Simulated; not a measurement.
GeSiH₄F₂: geometry relaxation

- system: GeSiH₄F₂
- method: MP2/6-31G*, RHF

The geometry comes from this level: PBE0-D4/def2-TZVP. Figures and captions count atoms from 1; the log counts them from 0 in places.

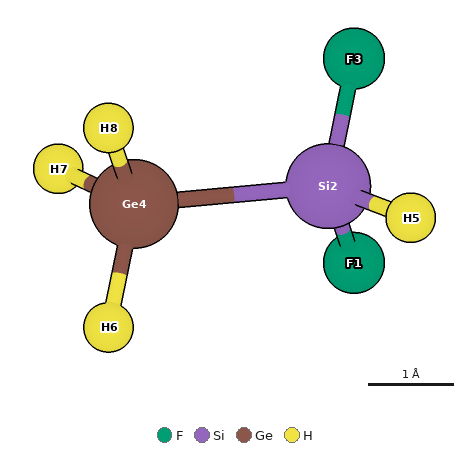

Fig. 1: The input geometry (ball-and-stick view, seen at a tilt; atoms are numbered from 1 in the order of the input). Sticks mark near contacts.

Input file:
```yaml
crystal:
  periodic: [false, false, false]
  atoms:
    - {symbol: F, position_ang: [1.301800, -1.418600, 1.197400]}
    - {symbol: Si, position_ang: [1.139900, -0.126600, 0.280900]}
    - {symbol: F, position_ang: [1.983100, -0.386400, -1.044700]}
    - {symbol: Ge, position_ang: [-1.151500, 0.164400, -0.281300]}
    - {symbol: H, position_ang: [1.776500, 1.004200, 0.994900]}
    - {symbol: H, position_ang: [-1.970000, 0.389600, 0.998800]}
    - {symbol: H, position_ang: [-1.682300, -1.076600, -1.011200]}
    - {symbol: H, position_ang: [-1.305500, 1.392900, -1.190400]}
basis:
  gaussian:
    orbitals: "6-31G*"
magnetization:
  spin_polarized: false
correlation:
  method: mp2
relax:
  f_tol: 0.002
output:
  orbitals: {seedname: orbitals}
```

Hardware: 1 thread of Arm Neoverse V1, 112 GiB of memory available, shared host.

Run as:
```bash
dft run in.yaml --threads 1 --pin off --max-ram 3480MiB --events-out events.jsonl --progress --plain --runs-dir runs
```

Output:
```
The last accepted step is kept in runs//last_step.txt (removed where the run ends without a failure and the disk answers)
Functional definition: HF
  name "HF"
  exchange = exact_x
  correlation = 0
these checks for a lower state are left out or cut short: cluster_reference
934 factors; integrals over basis functions are off by at most 3.5e-4 eV
mean field evaluation 1: about -69803.5247 eV, gradient 3.3e1 eV
mean field evaluation 2: about -69803.5744 eV, gradient 3.3e1 eV
mean field evaluation 4: about -69805.9030 eV, gradient 2.2e0 eV
mean field evaluation 8: about -69805.9283 eV, gradient 1.1e-1 eV
mean field -69805.92832508 eV, -2565.3205497889 hartree, gradient 4.6e-6 eV, S^2 0.000000; 0 other end points of the search recorded, 0 dependent functions left out
16 core orbitals not correlated: weight in the atoms' cores, before any rotation towards them, 1.000 or more for the frozen orbitals, at most 0.000 for the correlated occupied ones
reference -69805.92832508 eV, -2565.3205497889 hartree; 18, 18 occupied and 58, 58 virtual orbitals, 934 factors
second order -18.42707248 eV of doubles, -0.00000000 eV of singles
the calculation of the forces begins
relax step   1: F+E_penalty+E_count = -69824.35539756 eV  Δ(F+E_penalty+E_count) = +0.000e0 eV  max|allowed force component| = 7.181e-1 eV/Å  Δτ_max = 0.0000 Å  (42 SCF iters, accepted)
these checks for a lower state are left out or cut short: starts, cluster_reference, orbital_swaps, neighbouring_geometries, increment
934 factors; integrals over basis functions are off by at most 3.7e-4 eV
mean field evaluation 16: about -69805.8503 eV, gradient 3.1e-3 eV
mean field -69805.92003128 eV, -2565.3202449975 hartree, gradient 2.0e-6 eV, S^2 0.000000; 0 other end points of the search recorded, 0 dependent functions left out
16 core orbitals not correlated: weight in the atoms' cores, before any rotation towards them, 1.000 or more for the frozen orbitals, at most 0.000 for the correlated occupied ones
reference -69805.92003128 eV, -2565.3202449975 hartree; 18, 18 occupied and 58, 58 virtual orbitals, 934 factors
second order -18.44883195 eV of doubles, -0.00000000 eV of singles
the calculation of the forces begins
relax step   2: F+E_penalty+E_count = -69824.36886322 eV  Δ(F+E_penalty+E_count) = -1.347e-2 eV  max|allowed force component| = 4.734e-1 eV/Å  Δτ_max = 0.0275 Å  (41 SCF iters, accepted)
these checks for a lower state are left out or cut short: starts, cluster_reference, orbital_swaps, neighbouring_geometries, increment
934 factors; integrals over basis functions are off by at most 3.7e-4 eV
mean field -69805.90479213 eV, -2565.3196849689 hartree, gradient 2.0e-6 eV, S^2 0.000000; 0 other end points of the search recorded, 0 dependent functions left out
16 core orbitals not correlated: weight in the atoms' cores, before any rotation towards them, 1.000 or more for the frozen orbitals, at most 0.000 for the correlated occupied ones
reference -69805.90479213 eV, -2565.3196849689 hartree; 18, 18 occupied and 58, 58 virtual orbitals, 934 factors
second order -18.46889772 eV of doubles, -0.00000000 eV of singles
the calculation of the forces begins
mean field evaluation 32: about -69805.9048 eV, gradient 2.0e-6 eV
relax step   3: F+E_penalty+E_count = -69824.37368984 eV  Δ(F+E_penalty+E_count) = -4.827e-3 eV  max|allowed force component| = 1.254e-1 eV/Å  Δτ_max = 0.0143 Å  (41 SCF iters, accepted)
these checks for a lower state are left out or cut short: starts, cluster_reference, orbital_swaps, neighbouring_geometries, increment
934 factors; integrals over basis functions are off by at most 3.7e-4 eV
mean field -69805.90313432 eV, -2565.3196240458 hartree, gradient 2.0e-6 eV, S^2 0.000000; 0 other end points of the search recorded, 0 dependent functions left out
16 core orbitals not correlated: weight in the atoms' cores, before any rotation towards them, 1.000 or more for the frozen orbitals, at most 0.000 for the correlated occupied ones
reference -69805.90313432 eV, -2565.3196240458 hartree; 18, 18 occupied and 58, 58 virtual orbitals, 934 factors
second order -18.47142225 eV of doubles, -0.00000000 eV of singles
the calculation of the forces begins
relax step   4: F+E_penalty+E_count = -69824.37455658 eV  Δ(F+E_penalty+E_count) = -8.667e-4 eV  max|allowed force component| = 5.087e-2 eV/Å  Δτ_max = 0.0122 Å  (41 SCF iters, accepted)
these checks for a lower state are left out or cut short: starts, cluster_reference, orbital_swaps, neighbouring_geometries, increment
934 factors; integrals over basis functions are off by at most 3.7e-4 eV
mean field -69805.90485097 eV, -2565.3196871315 hartree, gradient 2.7e-6 eV, S^2 0.000000; 0 other end points of the search recorded, 0 dependent functions left out
16 core orbitals not correlated: weight in the atoms' cores, before any rotation towards them, 1.000 or more for the frozen orbitals, at most 0.000 for the correlated occupied ones
reference -69805.90485097 eV, -2565.3196871315 hartree; 18, 18 occupied and 58, 58 virtual orbitals, 934 factors
second order -18.46984455 eV of doubles, -0.00000000 eV of singles
the calculation of the forces begins
relax step   5: F+E_penalty+E_count = -69824.37469552 eV  Δ(F+E_penalty+E_count) = -1.389e-4 eV  max|allowed force component| = 3.420e-3 eV/Å  Δτ_max = 0.0040 Å  (32 SCF iters, accepted)
these checks for a lower state are left out or cut short: starts, cluster_reference, orbital_swaps, neighbouring_geometries, increment
934 factors; integrals over basis functions are off by at most 3.7e-4 eV
mean field -69805.90477845 eV, -2565.3196844665 hartree, gradient 1.5e-6 eV, S^2 0.000000; 0 other end points of the search recorded, 0 dependent functions left out
16 core orbitals not correlated: weight in the atoms' cores, before any rotation towards them, 1.000 or more for the frozen orbitals, at most 0.000 for the correlated occupied ones
reference -69805.90477845 eV, -2565.3196844665 hartree; 18, 18 occupied and 58, 58 virtual orbitals, 934 factors
second order -18.46991994 eV of doubles, -0.00000000 eV of singles
the calculation of the forces begins
relax step   6: F+E_penalty+E_count = -69824.37469839 eV  Δ(F+E_penalty+E_count) = -2.875e-6 eV  max|allowed force component| = 1.440e-3 eV/Å  Δτ_max = 0.0014 Å  (32 SCF iters, accepted)
these checks for a lower state are left out or cut short: cluster_reference
934 factors; integrals over basis functions are off by at most 3.7e-4 eV
mean field evaluation 64: about -69805.9027 eV, gradient 3.8e-1 eV
```

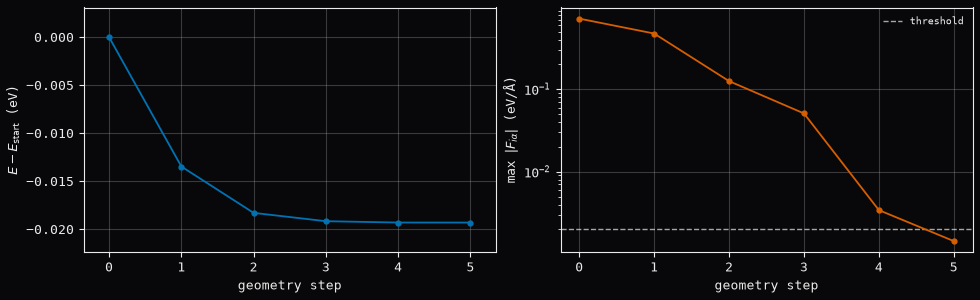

Fig. 2: Progress of the relaxation, step by step (the first geometry is step 0 here and step 1 in the log).

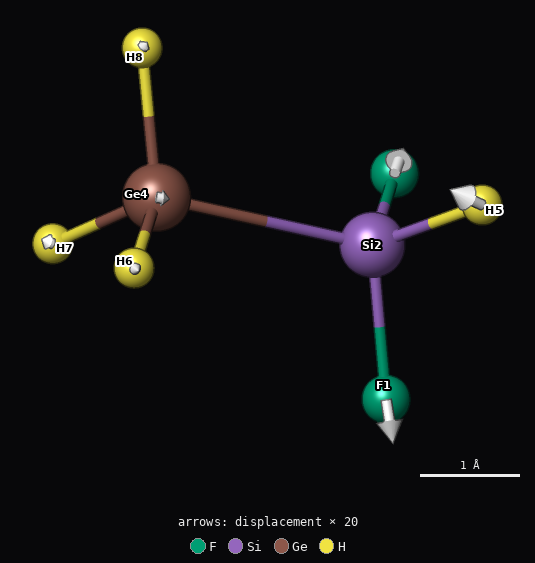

Fig. 3: The starting structure with the displacements as white arrows, magnified 20 times (ball-and-stick view, seen at a tilt). The two geometries are laid on each other by the best rigid fit. Over 5 geometry steps the energy falls by 0.019 eV. Largest force component: 0.72 eV/Å at the start, 0.0014 eV/Å at the end. The largest moves after the best rigid fit, 0.023 Å, are those of F1, F3 and H5. Largest moves by element: F 0.023 Å, H 0.023 Å, Ge 0.007 Å, Si 0.004 Å. Distances before and after: F1–Si2 1.592 → 1.613 Å, Ge4–H6 1.536 → 1.541 Å, Ge4–H7 1.534 → 1.539 Å. (Atoms are counted from 1 in the order of the input.)

```
mean field -69805.90477845 eV, -2565.3196844665 hartree, gradient 1.5e-6 eV, S^2 0.000000; 1 other end points of the search recorded, 0 dependent functions left out
16 core orbitals not correlated: weight in the atoms' cores, before any rotation towards them, 1.000 or more for the frozen orbitals, at most 0.000 for the correlated occupied ones
reference -69805.90477845 eV, -2565.3196844665 hartree; 18, 18 occupied and 58, 58 virtual orbitals, 934 factors
second order -18.46991994 eV of doubles, -0.00000000 eV of singles
the calculation of the forces begins
Total energy: -69824.37469839 eV, -2565.9984415049 hartree
Atom 0 at     1.303755    -1.434482     1.214375 Å, force     0.000384    -0.000533    -0.000436 eV/Å
Atom 1 at     1.143247    -0.128479     0.281015 Å, force     0.000315     0.000613     0.000412 eV/Å
Atom 2 at     1.995853    -0.386642    -1.063969 Å, force     0.000239    -0.000807     0.000033 eV/Å
Atom 3 at    -1.144639     0.164446    -0.279235 Å, force    -0.001440     0.000095    -0.000377 eV/Å
Atom 4 at     1.755873     1.014391     0.992745 Å, force     0.000472     0.000640     0.000382 eV/Å
Atom 5 at    -1.969401     0.390945     1.002628 Å, force    -0.000047    -0.000124     0.000048 eV/Å
Atom 6 at    -1.689058    -1.074318    -1.012805 Å, force     0.000083     0.000153     0.000025 eV/Å
Atom 7 at    -1.303629     1.397039    -1.190354 Å, force    -0.000006    -0.000037    -0.000087 eV/Å
Dipole moment:    -0.205598     0.260418     0.057305 e Å
Checks for a lower state left out: cluster_reference
```

Trajectory as extended XYZ (Å, eV, eV/Å), 6 frames, from step=1 to step=6:
```
8
Properties=species:S:1:pos:R:3:forces:R:3 step=1 energy=-69824.35540
F     1.3018   -1.4186    1.1974    0.0304  -0.6656   0.4967
Si    1.1399   -0.1266    0.2809   -0.3695   0.7146   0.2139
F     1.9831   -0.3864   -1.0447    0.3985  -0.1048  -0.7181
Ge   -1.1515    0.1644   -0.2813    0.1589   0.0159   0.0548
H     1.7765    1.0042    0.9949   -0.0819   0.0272  -0.0123
H    -1.9700    0.3896    0.9988   -0.0654   0.0099   0.0601
H    -1.6823   -1.0766   -1.0112   -0.0409  -0.0600  -0.0399
H    -1.3055    1.3929   -1.1904   -0.0302   0.0627  -0.0552
8
Properties=species:S:1:pos:R:3:forces:R:3 step=2 energy=-69824.36886
F     1.3087   -1.4328    1.2045    0.0264  -0.3396   0.2536
Si    1.1471   -0.1359    0.2788   -0.2594   0.4734   0.1374
F     1.9952   -0.3926   -1.0553    0.2129  -0.0558  -0.3613
Ge   -1.1418    0.1709   -0.2754   -0.0057  -0.0494  -0.0243
H     1.7508    1.0134    0.9913    0.0147  -0.0320  -0.0103
H    -1.9771    0.3934    0.9997    0.0138   0.0033   0.0189
H    -1.6790   -1.0712   -1.0078   -0.0228  -0.0125  -0.0128
H    -1.3120    1.3977   -1.1914    0.0200   0.0126  -0.0012
8
Properties=species:S:1:pos:R:3:forces:R:3 step=3 energy=-69824.37369
F     1.2971   -1.4351    1.2107    0.0441  -0.0190   0.0494
Si    1.1480   -0.1245    0.2843   -0.1254   0.0022  -0.0370
F     1.9888   -0.3875   -1.0656    0.0646   0.0126  -0.0190
Ge   -1.1403    0.1627   -0.2787   -0.0370   0.0180  -0.0030
H     1.7597    1.0193    0.9966    0.0167  -0.0282  -0.0081
H    -1.9680    0.3882    1.0027    0.0064   0.0042  -0.0119
H    -1.6917   -1.0747   -1.0133    0.0317   0.0168   0.0172
H    -1.3017    1.3945   -1.1922   -0.0011  -0.0067   0.0123
8
Properties=species:S:1:pos:R:3:forces:R:3 step=4 energy=-69824.37456
F     1.3083   -1.4352    1.2156   -0.0178   0.0228  -0.0261
Si    1.1426   -0.1303    0.2800    0.0509  -0.0170   0.0078
F     2.0005   -0.3866   -1.0630   -0.0322   0.0007   0.0216
Ge   -1.1454    0.1646   -0.2794   -0.0150  -0.0112  -0.0096
H     1.7528    1.0138    0.9919   -0.0036   0.0054   0.0013
H    -1.9701    0.3924    1.0029    0.0089  -0.0028  -0.0060
H    -1.6923   -1.0738   -1.0132    0.0034   0.0100   0.0056
H    -1.3044    1.3980   -1.1904    0.0055  -0.0079   0.0055
8
Properties=species:S:1:pos:R:3:forces:R:3 step=5 energy=-69824.37470
F     1.3047   -1.4348    1.2139   -0.0014   0.0002   0.0016
Si    1.1433   -0.1286    0.2810    0.0018  -0.0010   0.0002
F     1.9966   -0.3867   -1.0635   -0.0005   0.0015  -0.0014
Ge   -1.1447    0.1642   -0.2794   -0.0034  -0.0004  -0.0012
H     1.7549    1.0148    0.9930    0.0002  -0.0008  -0.0004
H    -1.9690    0.3913    1.0028    0.0010  -0.0004  -0.0018
H    -1.6904   -1.0743   -1.0129    0.0023   0.0026   0.0018
H    -1.3033    1.3970   -1.1905    0.0001  -0.0017   0.0012
8
Properties=species:S:1:pos:R:3:forces:R:3 step=6 energy=-69824.37470
F     1.3038   -1.4345    1.2144    0.0004  -0.0005  -0.0004
Si    1.1432   -0.1285    0.2810    0.0003   0.0006   0.0004
F     1.9959   -0.3866   -1.0640    0.0002  -0.0008   0.0000
Ge   -1.1446    0.1644   -0.2792   -0.0014   0.0001  -0.0004
H     1.7559    1.0144    0.9927    0.0005   0.0006   0.0004
H    -1.9694    0.3909    1.0026    0.0000  -0.0001   0.0000
H    -1.6891   -1.0743   -1.0128    0.0001   0.0002   0.0000
H    -1.3036    1.3970   -1.1904    0.0000   0.0000  -0.0001
```

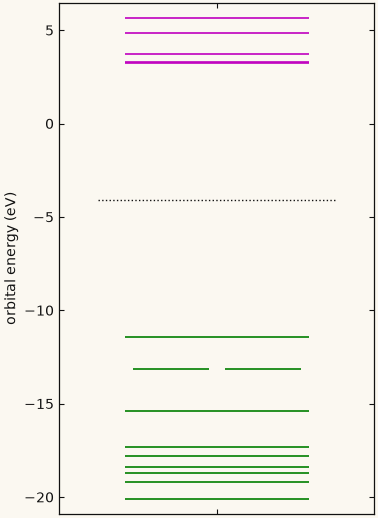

Fig. 4: Orbital energies near the frontier (SCF reference); the dotted line parts filled from empty levels, and levels within 0.02 eV of each other stand side by side. Highest filled −11.41 eV, lowest empty 3.25 eV, 14.66 eV apart.

Summary:

- outcome: converged
- total energy: −2565.998442 hartree
- SCF energy: −2565.319684 hartree
- MP2 energy: −2565.998442 hartree
- correlation energy: −0.678757 hartree
- basis functions: 92
- largest force: 0.001 eV/Å
- SCF solution under orbital rotations: stable
- HOMO of the SCF reference: −11.41 eV
- LUMO of the SCF reference: 3.25 eV
- wall time: 41 s
- peak memory: 0.2 GiB
